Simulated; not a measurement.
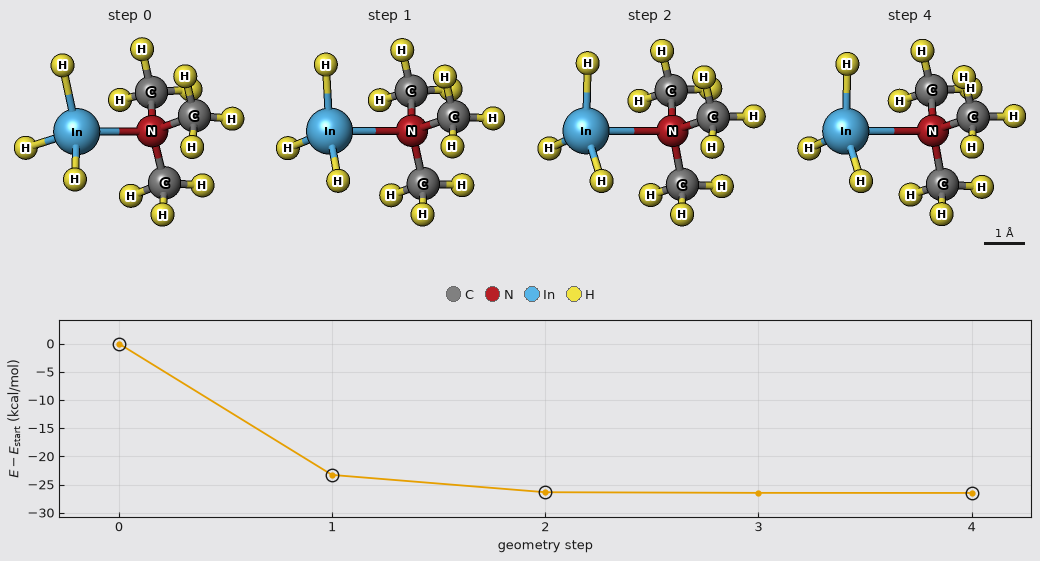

Frames of a relaxation of C3H12InN (coarse preliminary run), marked on the history of the run. The picture is a ball-and-stick view, seen at a tilt.

The start comes from a force field.

Method: RKS PBE-D4/def2-SVP.

Input file:
```yaml
crystal:
  periodic: [false, false, false]
  atoms:
    - {symbol: C, position_ang: [-0.178900, 0.196700, -1.506400]}
    - {symbol: N, position_ang: [0.131000, -0.080000, -0.126600]}
    - {symbol: C, position_ang: [1.387400, 0.557800, 0.204000]}
    - {symbol: C, position_ang: [0.304800, -1.526700, 0.044300]}
    - {symbol: In, position_ang: [-1.370500, 0.666900, 1.150800]}
    - {symbol: H, position_ang: [-0.319800, 1.357100, -1.658800]}
    - {symbol: H, position_ang: [0.568200, -0.135300, -2.224400]}
    - {symbol: H, position_ang: [-1.166500, -0.200200, -1.790700]}
    - {symbol: H, position_ang: [1.699900, 0.353800, 1.315100]}
    - {symbol: H, position_ang: [1.357200, 1.662500, 0.130600]}
    - {symbol: H, position_ang: [2.227200, 0.186800, -0.420100]}
    - {symbol: H, position_ang: [0.506100, -1.783200, 1.117000]}
    - {symbol: H, position_ang: [0.963900, -1.942200, -0.631900]}
    - {symbol: H, position_ang: [-0.765300, -2.013800, -0.174700]}
    - {symbol: H, position_ang: [-1.496200, 2.449600, 0.964000]}
    - {symbol: H, position_ang: [-2.945200, -0.064900, 0.770400]}
    - {symbol: H, position_ang: [-0.922500, 0.314700, 2.877500]}
basis:
  gaussian: {orbitals: def2-SVP}
hamiltonian: {xc: pbe, dispersion: d4}
relax: {f_tol: 0.03, max_steps: 200}
```

Command:
```bash
dft run in.yaml --threads 4 --pin off --events-out ev --progress --plain --max-ram 11315MiB
```

Describe the path.

Answer. After 4 geometry steps the energy has fallen by 26.5 kcal/mol. Largest force component: 4.9 eV/Å at the start, 0.013 eV/Å at the end. The atom that moves furthest after the best rigid fit is In5 (0.30 Å). Largest moves by element: In 0.30 Å, H 0.16 Å, C 0.07 Å, N 0.03 Å. Among the contacts that change: N2–In5 2.108 → 2.435 Å, C4–H14 1.196 → 1.107 Å, C4–H13 1.032 → 1.116 Å, C1–H6 1.179 → 1.107 Å. Bond angles that change, for instance: N2–In5–H16 110.8° → 96.0°, N2–In5–H15 109.8° → 95.9°, N2–In5–H17 109.3° → 96.0°. Cost: 11 s on 4 threads of Arm Neoverse V2, with other jobs on the host. From step 0 to 1: In5 moves most (0.20 Å), energy −23.3 kcal/mol. From step 1 to 2: In and H atoms move most (0.09 Å), energy −3.07 kcal/mol. From step 2 to 4: H17 moves most (0.02 Å), energy −0.13 kcal/mol.
